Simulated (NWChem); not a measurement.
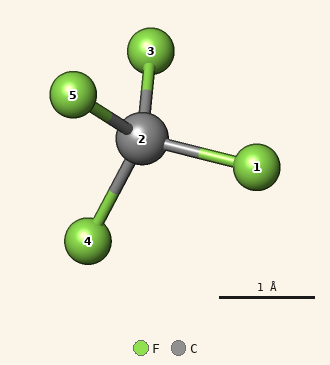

Fig. 1: The structure as given in the input (ball-and-stick view, seen at a tilt; atoms are numbered from 1 in the order of the input). Bond lengths as drawn: C–F 1.32 Å.

**Single-point calculation of CF4**

The run: single-point calculation of CF4. Method and program: HF/6-31G*, RHF (NWChem 7.3.0).

Input
```
echo
start mymol
title "CF4"
memory stack 880 mb heap 220 mb global 1100 mb

geometry units au noautosym nocenter noautoz
   F     -1.62535344     0.07566463     1.88560652
   C      0.00000000     0.00007559     0.00003779
   F      2.16846073    -0.91946514     0.80959647
   F     -0.89573018    -1.45747017    -1.81013086
   F      0.35262289     2.30119509    -0.88510992
end

basis spherical bse
   * library 6-31G*
end

scf
   thresh 1e-08
   maxiter 80
   noprint "final vectors analysis"
end

task scf energy
```

Run on 1 thread of Intel Xeon (Sapphire Rapids), 16 GiB of memory available, shared host.

Launched with:
```bash
nwchem mymol.nw > mymol.out
```

Output
```
============================== echo of input deck ==============================
echo
start mymol
title "CF4"
memory stack 880 mb heap 220 mb global 1100 mb

geometry units au noautosym nocenter noautoz
   F     -1.62535344     0.07566463     1.88560652
   C      0.00000000     0.00007559     0.00003779
   F      2.16846073    -0.91946514     0.80959647
   F     -0.89573018    -1.45747017    -1.81013086
   F      0.35262289     2.30119509    -0.88510992
end

basis spherical bse
   * library 6-31G*
end

scf
   thresh 1e-08
   maxiter 80
   noprint "final vectors analysis"
end

task scf energy
================================================================================

             Northwest Computational Chemistry Package (NWChem) 7.3.0
             --------------------------------------------------------

           Job information
           ---------------

    nwchem branch   = 7.3.0
    use scalapack   = T
    input           = mymol.nw
    prefix          = mymol.
    data base       = ./mymol.db
    status          = startup
    nproc           =        1

           Memory information
           ------------------

    heap     =     28835834 doubles =      220.0 Mbytes
    stack    =    115343359 doubles =      880.0 Mbytes
    global   =    144179200 doubles =     1100.0 Mbytes (distinct from heap & stack)
    total    =    288358393 doubles =     2200.0 Mbytes
    verify   = yes
    hardfail = no

           Directory information
           ---------------------

  0 permanent = .
  0 scratch   = .

                                NWChem Input Module
                                -------------------

                                        CF4
                                        ---

                             Geometry "geometry" -> ""
                             -------------------------

 Output coordinates in a.u. (scale by  1.000000000 to convert to a.u.)

  No.       Tag          Charge          X              Y              Z
 ---- ---------------- ---------- -------------- -------------- --------------
    1 F                    9.0000    -1.62535344     0.07566463     1.88560652
    2 C                    6.0000     0.00000000     0.00007559     0.00003779
    3 F                    9.0000     2.16846073    -0.91946514     0.80959647
    4 F                    9.0000    -0.89573018    -1.45747017    -1.81013086
    5 F                    9.0000     0.35262289     2.30119509    -0.88510992

      Atomic Mass
      -----------

      F                 18.998400
      C                 12.000000

 Effective nuclear repulsion energy (a.u.)     206.2200553806

            Nuclear Dipole moment (a.u.)
            ----------------------------
        X                 Y               Z
 ---------------- ---------------- ----------------
     0.0000000000    -0.0002267700    -0.0001133700

            XYZ format geometry
            -------------------
     5
 geometry
 F                    -0.86010006     0.04004000     0.99782007
 C                     0.00000000     0.00004000     0.00002000
 F                     1.14750008    -0.48656003     0.42842003
 F                    -0.47400003    -0.77126006    -0.95788007
 F                     0.18660001     1.21774009    -0.46838003

 ==============================================================================
                                internuclear distances
 ------------------------------------------------------------------------------
       center one      |      center two      | atomic units |       a.u.
 ------------------------------------------------------------------------------
    2 C                |   1 F                |     2.49055  |     2.49055
    3 F                |   2 C                |     2.49061  |     2.49061
    4 F                |   2 C                |     2.49068  |     2.49068
    5 F                |   2 C                |     2.49058  |     2.49058
 ------------------------------------------------------------------------------
                         number of included internuclear distances:          4
 ==============================================================================

 ==============================================================================
                                 internuclear angles
 ------------------------------------------------------------------------------
        center 1       |       center 2       |       center 3       |  degrees
 ------------------------------------------------------------------------------
    1 F                |   2 C                |   3 F                |   109.47
    1 F                |   2 C                |   4 F                |   109.47
    1 F                |   2 C                |   5 F                |   109.48
    3 F                |   2 C                |   4 F                |   109.47
    3 F                |   2 C                |   5 F                |   109.47
    4 F                |   2 C                |   5 F                |   109.47
 ------------------------------------------------------------------------------
                            number of included internuclear angles:          6
 ==============================================================================

 Summary of "ao basis" -> "" (spherical)
 ------------------------------------------------------------------------------
       Tag                 Description            Shells   Functions and Types
 ---------------- ------------------------------  ------  ---------------------
 *                           6-31G*                   on all atoms

                      Basis "ao basis" -> "ao basis" (spherical)
                      -----
  [basis functions not shown]

 Summary of "ao basis" -> "ao basis" (spherical)
 ------------------------------------------------------------------------------
       Tag                 Description            Shells   Functions and Types
 ---------------- ------------------------------  ------  ---------------------
 F                           6-31G*                  6       14   3s2p1d
 C                           6-31G*                  6       14   3s2p1d

                                 NWChem SCF Module
                                 -----------------

                                        CF4

  ao basis        = "ao basis"
  functions       =    70
  atoms           =     5
  closed shells   =    21
  open shells     =     0
  charge          =   0.00
  wavefunction    = RHF
  input vectors   = atomic
  output vectors  = ./mymol.movecs
  use symmetry    = F
  symmetry adapt  = F

 Summary of "ao basis" -> "ao basis" (spherical)
 ------------------------------------------------------------------------------
       Tag                 Description            Shells   Functions and Types
 ---------------- ------------------------------  ------  ---------------------
 F                           6-31G*                  6       14   3s2p1d
 C                           6-31G*                  6       14   3s2p1d

 Forming initial guess at       0.0s

      Superposition of Atomic Density Guess
      -------------------------------------

 Sum of atomic energies:        -435.14958221

      Non-variational initial energy
      ------------------------------

 Total energy =    -436.497432
 1-e energy   =   -1018.587835
 2-e energy   =     375.870348
 HOMO         =      -0.575551
 LUMO         =       0.323352

 Starting SCF solution at       0.2s

 ----------------------------------------------
         Quadratically convergent ROHF

 Convergence threshold     :          1.000E-08
 Maximum no. of iterations :           80
 Final Fock-matrix accuracy:          1.000E-10
 ----------------------------------------------

              iter       energy          gnorm     gmax       time
             ----- ------------------- --------- --------- --------
                 1     -435.4782246911  1.81D+00  4.16D-01      0.5
                 2     -435.6324050403  3.14D-01  1.27D-01      1.0
                 3     -435.6389207811  1.08D-01  2.67D-02      1.3
                 4     -435.6397517481  7.67D-03  3.11D-03      2.1
                 5     -435.6397566310  8.59D-06  4.77D-06      3.3
                 6     -435.6397566310  3.65D-10  8.79D-11      5.0

       Final RHF  results
       ------------------

         Total SCF energy =   -435.639756630993
      One-electron energy =  -1017.276260108220
      Two-electron energy =    375.416448096663
 Nuclear repulsion energy =    206.220055380564

        Time for solution =      4.8s

             Final eigenvalues
             -----------------

              1
    1  -26.3716
    2  -26.3716
    3  -26.3716
    4  -26.3716
    5  -11.6141
    6   -1.8011
    7   -1.6738
    8   -1.6738
    9   -1.6738
   10   -1.0037
   11   -0.8831
   12   -0.8831
   13   -0.8831
   14   -0.7562
   15   -0.7562
   16   -0.7030
   17   -0.7030
   18   -0.7030
   19   -0.6748
   20   -0.6748
   21   -0.6748
   22    0.4196
   23    0.4196
   24    0.4196
   25    0.4213
   26    0.6759
   27    0.6759
   28    0.6759
   29    0.6823
   30    1.2896
   31    1.2896

 center of mass
 --------------
 x =   0.00000000 y =  -0.00000601 z =  -0.00000301

 moments of inertia (a.u.)
 ------------------
         314.267944310010          -0.002816806469          -0.001518573772
          -0.002816806469         314.264368399946           0.006096206932
          -0.001518573772           0.006096206932         314.262615376920

  Mulliken analysis of the total density
  --------------------------------------

    Atom       Charge   Shell Charges
 -----------   ------   -------------------------------------------------------
    1 F    9     9.38   2.00  0.94  3.30  1.04  2.08  0.02
    2 C    6     4.49   2.00  0.65  1.61 -0.12  0.12  0.23
    3 F    9     9.38   2.00  0.94  3.30  1.04  2.08  0.02
    4 F    9     9.38   2.00  0.94  3.30  1.04  2.08  0.02
    5 F    9     9.38   2.00  0.94  3.30  1.04  2.08  0.02

       Multipole analysis of the density wrt the origin
       ------------------------------------------------

     L   x y z        total         open         nuclear
     -   - - -        -----         ----         -------
     0   0 0 0     -0.000000      0.000000     42.000000

     1   1 0 0     -0.000006      0.000000      0.000000
     1   0 1 0      0.000178      0.000000     -0.000227
     1   0 0 1      0.000113      0.000000     -0.000113

     2   2 0 0    -18.620742      0.000000     74.436041
     2   1 1 0     -0.000043      0.000000      0.001334
     2   1 0 1     -0.000144      0.000000      0.000719
     2   0 2 0    -18.620739      0.000000     74.437735
     2   0 1 1     -0.000071      0.000000     -0.002888
     2   0 0 2    -18.620818      0.000000     74.438565

 Task  times  cpu:        5.0s     wall:        5.0s
 Total times  cpu:        5.0s     wall:        5.0s
```

Summary

| quantity | value |
| --- | --- |
| outcome | converged |
| total energy | −435.639757 hartree |
| basis functions | 70 |
| dipole moment | 0.00 D |
| wall time | 5.7 s |
| peak memory | 0.097 GiB |
